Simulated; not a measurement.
Input

```
crystal:
  periodic: [false, false, false]
  atoms:
    - {symbol: Si, position_ang: [-0.005296, 0.005079, -0.585715]}
    - {symbol: C, position_ang: [0.008266, -0.010198, 1.262526]}
    - {symbol: N, position_ang: [0.021975, -0.020970, 2.414012]}
    - {symbol: H, position_ang: [1.402183, 0.016048, -1.039645]}
    - {symbol: H, position_ang: [-0.719846, 1.226460, -1.015640]}
    - {symbol: H, position_ang: [-0.707283, -1.216419, -1.035528]}
basis:
  gaussian: {orbitals: def2-TZVP, initial_orbitals: start.molden}
hamiltonian: {xc: pbe0, dispersion: d4}
output: {orbitals: {seedname: orbitals}}
```

Launched as:

```sh
dft run in.yaml --threads 4 --pin off --events-out ev --progress --plain --max-ram 3916MiB
```

Geometry: PBE0-D4/def2-TZVP.

Level of theory: RKS PBE0-D4/def2-TZVP.

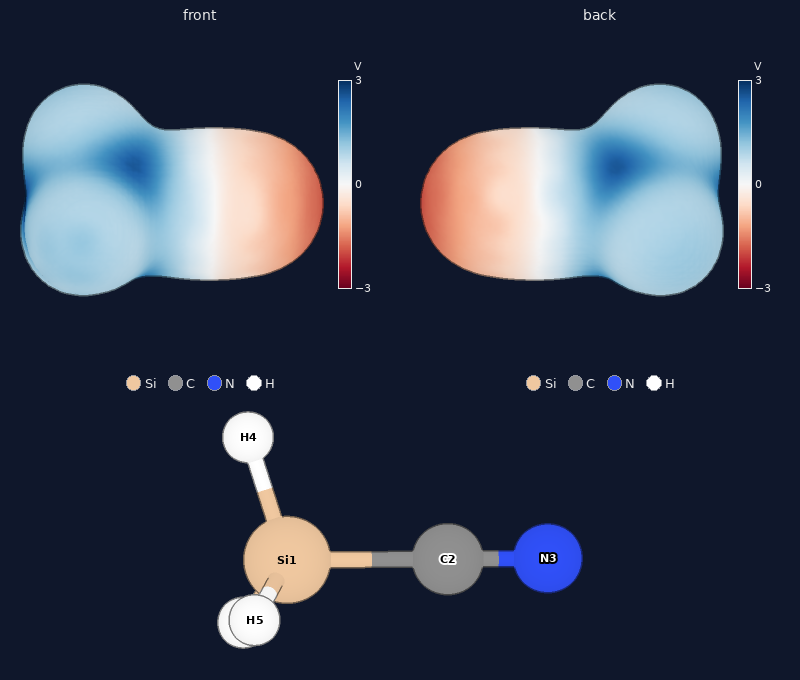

CH₃NSi. The molecular electrostatic potential painted on the density surface at 0.004 e/bohr³, seen from the front and from behind; red is negative and blue positive. The bare structure is drawn below in the same view.

Which sites attract a positive test charge, and which a negative one?

Answer. A positive charge is drawn to the negative regions and a negative charge to the positive ones. The most negative region (about −1.9 V, or −44 kcal/mol for a unit charge) lies over N3, the most positive (about +2.9 V, or +67 kcal/mol for a unit charge) over Si1. N3 is a likely acceptor of a hydrogen bond.

The PBE0-D4/def2-TZVP single point behind this (6 atoms in its input) took 0.75 s of wall time on 4 threads of Intel Xeon at 2.7 GHz. The host was shared, so the time is rough. The program was a development build.
